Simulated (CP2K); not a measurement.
**CH2BN (SMILES BC#N) at PBE/DZVP-MOLOPT-SR-GTH (core potential)**

What is the energy change on altering one bond length of CH2BN at PBE/DZVP-MOLOPT-SR-GTH (core potential)? 

The calculation is run with CP2K 2026.2.

1 further run of the same task is left out (set aside as unsound or not needed). Runs told in other sessions of the task aren't counted.

## 1. The system as given

CH2BN: 5 atoms, total charge 0, spin state singlet. SMILES: `BC#N`. The shape is that of a PBE0-D4/def2-TZVP optimisation.

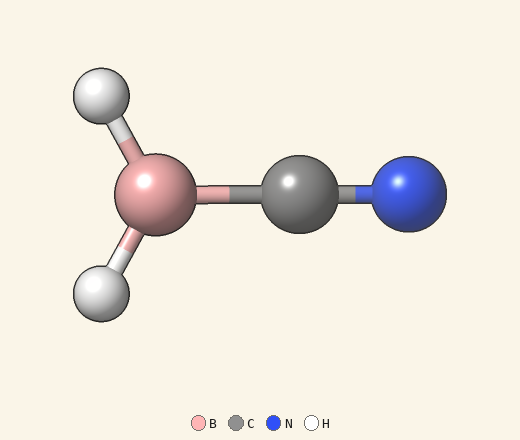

Viewed from a chosen angle; boron pink, carbon grey, nitrogen blue, hydrogen white.

## 2. A single-point energy at PBE/DZVP-MOLOPT-SR-GTH (core potential)

Input file molecule.xyz:

```xyz
5

B     -0.219200     0.441300    -0.341900
C      0.352700    -0.696700     0.490700
N      0.786500    -1.559600     1.122200
H     -0.744300     0.187400    -1.377600
H     -0.125900     1.554000     0.065300
```

Input file job.inp:

```
&FORCE_EVAL
  METHOD QS
  &DFT
    BASIS_SET_FILE_NAME BASIS_MOLOPT
    POTENTIAL_FILE_NAME GTH_POTENTIALS
    &QS
      METHOD GPW
      EPS_DEFAULT 1.0E-10
    &END QS
    # real-space grids
    &MGRID
      CUTOFF 400
      REL_CUTOFF 50
      NGRIDS 4
    &END MGRID
    &POISSON
      PERIODIC NONE
      POISSON_SOLVER MULTIPOLE
    &END POISSON
    # SCF settings
    &SCF
      SCF_GUESS ATOMIC
      EPS_SCF 1.0E-06
      MAX_SCF 50
      &OT
        MINIMIZER DIIS
        PRECONDITIONER FULL_ALL
      &END OT
      &OUTER_SCF
        EPS_SCF 1.0E-06
        MAX_SCF 10
      &END OUTER_SCF
    &END SCF
    # exchange and correlation
    &XC
      &XC_FUNCTIONAL PBE
      &END XC_FUNCTIONAL
    &END XC
    &PRINT
      &MOMENTS
        PERIODIC F
        REFERENCE COM
        MAX_MOMENT 1
      &END MOMENTS
      &MO_CUBES
        NLUMO 1
        NHOMO -1
        WRITE_CUBE F
      &END MO_CUBES
      &HIRSHFELD OFF
      &END HIRSHFELD
    &END PRINT
  &END DFT
  # atoms, cell and kinds
  &SUBSYS
    &CELL
      ABC 8.5 10.1 9.5
      PERIODIC NONE
    &END CELL
    &TOPOLOGY
      COORD_FILE_NAME molecule.xyz
      COORD_FILE_FORMAT XYZ
      &CENTER_COORDINATES
      &END CENTER_COORDINATES
    &END TOPOLOGY
    &KIND B
      BASIS_SET DZVP-MOLOPT-SR-GTH-q3
      POTENTIAL GTH-PBE-q3
    &END KIND
    &KIND C
      BASIS_SET DZVP-MOLOPT-SR-GTH-q4
      POTENTIAL GTH-PBE-q4
    &END KIND
    &KIND N
      BASIS_SET DZVP-MOLOPT-SR-GTH-q5
      POTENTIAL GTH-PBE-q5
    &END KIND
    &KIND H
      BASIS_SET DZVP-MOLOPT-SR-GTH-q1
      POTENTIAL GTH-PBE-q1
    &END KIND
  &END SUBSYS
&END FORCE_EVAL

&GLOBAL
  PROJECT_NAME job
  RUN_TYPE ENERGY
  PRINT_LEVEL MEDIUM
&END GLOBAL
```

Started as:

```sh
$ OMP_NUM_THREADS=1 cp2k.psmp job.inp > job.out
```

What it wrote:

```text
CP2K| version string:                                       CP2K version 2026.2
[...]
 GLOBAL| Method name                                                        CP2K
[...]
 GLOBAL| Run type                                                         ENERGY
[...]
 DFT| Spin restricted Kohn-Sham (RKS) calculation                            RKS
 DFT| Multiplicity                                                             1
[...]
 DFT| Charge                                                                   0
[...]
 FUNCTIONAL| PBE:
 QS| Method:                                                                 GPW
[...]
 QS| Density cutoff [a.u.]:                                                200.0
[...]
 QS| Relative density cutoff [a.u.]:                                        25.0
[...]
                             - Atoms:                                          5
[...]
                             - Spherical basis functions:                     49
[...]
 Number of electrons:                                                         14
[...]
     1 OT DIIS     0.15E+00    0.9     0.29720297       -17.6622731446 -1.77E+01
[...]
    26 OT DIIS     0.15E+00    1.0     0.00000089       -19.5791550681 -1.79E-11
  *** SCF run converged in    26 steps ***
[...]
  Overlap energy of the core charge distribution:               0.00001117781732
  Self energy of the core charge distribution:                -47.06601366794441
  Core Hamiltonian energy:                                     14.21863179786944
  Hartree energy:                                              19.17190847356139
  Exchange-correlation energy:                                 -5.90369284940601
  Total energy:                                               -19.57915506810226
[...]
                     Mulliken Population Analysis
 #  Atom  Element  Kind  Atomic population                           Net charge
       1     B        1          3.119030                             -0.119030
       2     C        2          3.673781                              0.326219
       3     N        3          5.367231                             -0.367231
       4     H        4          0.919992                              0.080008
       5     H        4          0.919965                              0.080035
 # Total charge                             14.000000                  0.000000
[...]
  Dipole moment [Debye]
    X= -0.1004310E+01 Y=  0.1983694E+01 Z= -0.1454904E+01  Total=      2.6571464
[...]
 HOMO - LUMO gap [eV] :    4.108099
 ENERGY| Total FORCE_EVAL ( QS ) energy [hartree]            -19.579155068102260
[...]
```

Run time: 29 s. Hardware: 1 thread of Intel Xeon 6975P-C (Granite Rapids), shared host; peak memory 0.75 GiB.

## 3. The distorted shape, same level

Input file mol.inp:

```
&GLOBAL
   PROJECT mol
   RUN_TYPE ENERGY
   PRINT_LEVEL MEDIUM
&END

&FORCE_EVAL
   METHOD Quickstep
   &DFT
      BASIS_SET_FILE_NAME BASIS_MOLOPT
      POTENTIAL_FILE_NAME GTH_POTENTIALS
      &QS
         METHOD GPW
         EPS_DEFAULT 1.0E-10
      &END
      &MGRID
         CUTOFF 400
         REL_CUTOFF 50
         NGRIDS 4
      &END
      &POISSON
         PERIODIC NONE
         POISSON_SOLVER MULTIPOLE
      &END
      &SCF
         SCF_GUESS ATOMIC
         EPS_SCF 1.0E-06
         MAX_SCF 100
         ADDED_MOS 5
         &DIAGONALIZATION
            ALGORITHM STANDARD
         &END
         &MIXING
            METHOD BROYDEN_MIXING
            ALPHA 0.3
            NBUFFER 8
         &END
      &END
      &XC
         &XC_FUNCTIONAL PBE
         &END
      &END
      &PRINT
         &MOMENTS
            PERIODIC F
            REFERENCE COM
            MAX_MOMENT 1
         &END
         &MO ON
            ENERGIES T
            OCCUPATION_NUMBERS T
            NDIGITS 6
            &EACH
               QS_SCF 0
            &END
            ADD_LAST NUMERIC
         &END
         &HIRSHFELD OFF
         &END
      &END
   &END
   &SUBSYS
      &CELL
         ABC 9.2 10.1 10.7
         PERIODIC NONE
      &END
      &COORD
         SCALED T
         B    0.50812582   0.54397030   0.53805743
         C    0.57028886   0.43129703   0.61587051
         N    0.61744103   0.34586139   0.67488921
         H    0.38255897   0.48866564   0.32511079
         H    0.51826712   0.65413861   0.57611350
      &END
      &KIND B
         BASIS_SET DZVP-MOLOPT-SR-GTH-q3
         POTENTIAL GTH-PBE-q3
      &END
      &KIND C
         BASIS_SET DZVP-MOLOPT-SR-GTH-q4
         POTENTIAL GTH-PBE-q4
      &END
      &KIND N
         BASIS_SET DZVP-MOLOPT-SR-GTH-q5
         POTENTIAL GTH-PBE-q5
      &END
      &KIND H
         BASIS_SET DZVP-MOLOPT-SR-GTH-q1
         POTENTIAL GTH-PBE-q1
      &END
   &END
&END
```

Started as:

```sh
$ OMP_NUM_THREADS=1 cp2k.psmp mol.inp > mol.out
```

What it wrote:

```text
CP2K| version string:                                       CP2K version 2026.2
[...]
 GLOBAL| Method name                                                        CP2K
[...]
 GLOBAL| Run type                                                         ENERGY
[...]
 DFT| Spin restricted Kohn-Sham (RKS) calculation                            RKS
 DFT| Multiplicity                                                             1
[...]
 DFT| Charge                                                                   0
[...]
 FUNCTIONAL| PBE:
 QS| Method:                                                                 GPW
[...]
 QS| Density cutoff [a.u.]:                                                200.0
[...]
 QS| Relative density cutoff [a.u.]:                                        25.0
[...]
                             - Atoms:                                          5
[...]
                             - Spherical basis functions:                     49
[...]
 Number of electrons:                                                         14
[...]
     1 NoMix/Diag. 0.30E+00    1.3     0.90678556       -18.8903252291 -1.89E+01
[...]
    19 Broy./Diag. 0.30E+00    1.8     0.00000076       -19.3974254538  1.11E-05
  *** SCF run converged in    19 steps ***
[...]
  Overlap energy of the core charge distribution:               0.00000942677864
  Self energy of the core charge distribution:                -47.06601366794441
  Core Hamiltonian energy:                                     14.01930944632467
  Hartree energy:                                              19.40507225904493
  Exchange-correlation energy:                                 -5.75580291798000
  Total energy:                                               -19.39742545377618
[...]
                     Mulliken Population Analysis
 #  Atom  Element  Kind  Atomic population                           Net charge
       1     B        1          3.293494                             -0.293494
       2     C        2          3.650083                              0.349917
       3     N        3          5.346986                             -0.346986
       4     H        4          0.814373                              0.185627
       5     H        4          0.895063                              0.104937
 # Total charge                             14.000000                  0.000000
[...]
  Dipole moment [Debye]
    X= -0.1122838E+01 Y=  0.1775903E+01 Z= -0.1727537E+01  Total=      2.7201070
 ENERGY| Total FORCE_EVAL ( QS ) energy [hartree]            -19.397425453776179
[...]
```

Wall time 35 s (1 thread of Intel Xeon 6975P-C (Granite Rapids), shared host); peak memory 1.5 GiB.

## 4. Results

At PBE/DZVP-MOLOPT-SR-GTH (core potential):

| quantity | value |
| --- | --- |
| first shape: total energy | -19.57916 Eh |
| first shape: dipole moment | 2.66 D |
| first shape: HOMO energy | -8.32 eV |
| first shape: LUMO energy | -4.21 eV |
| first shape: HOMO–LUMO gap | 4.11 eV |
| distorted shape: total energy | -19.39743 Eh |
| distorted shape: dipole moment | 2.72 D |
| distorted shape: HOMO energy | -6.15 eV |
| distorted shape: LUMO energy | -4.28 eV |
| distorted shape: HOMO–LUMO gap | 1.87 eV |
| energy change with the B1–H4 bond stretched from 1.189 to 2.615 Å | 4.945 eV |

**Reading.** With the B1–H4 bond stretched from 1.189 to 2.615 Å the energy rises by 4.95 eV (477 kJ/mol). The first shape isn't relaxed at this level, so the change isn't measured from a minimum. A restricted reference can't describe the breaking bond well at this length.
